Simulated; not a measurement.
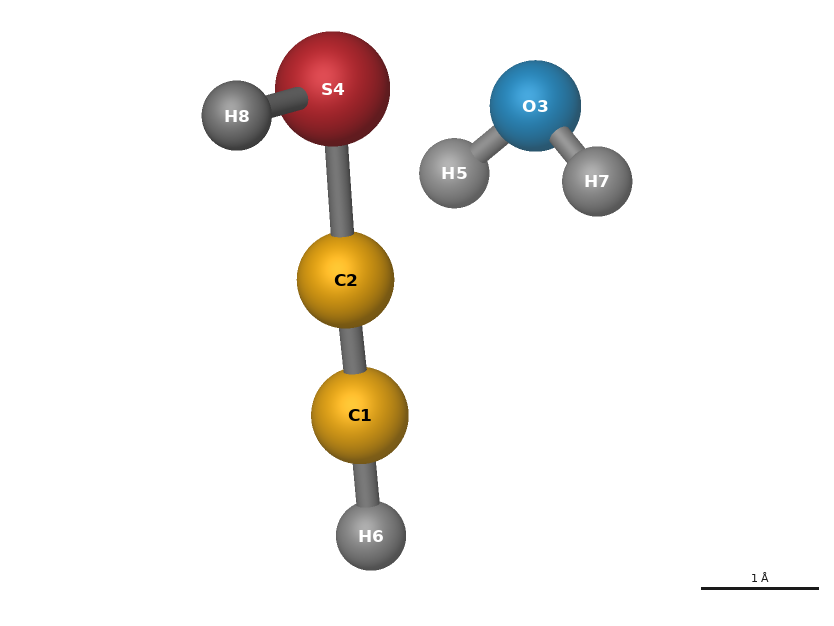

Computed geometry: PBE-D4/def2-SVP optimisation. No frequency run is at hand to confirm it as a minimum.

Give the bond lengths.

```csv
bond,length (Å)
C1–C2,1.229
C1–H6,1.081
C2–S4,1.698
O3–H5,0.976
O3–H7,0.976
S4–H8,1.372
```

Cost: the run behind this (8 atoms in its input) took 39 s of wall time on 2 threads of Arm Neoverse V2. The host was shared, so the time is rough. The program was a development build.
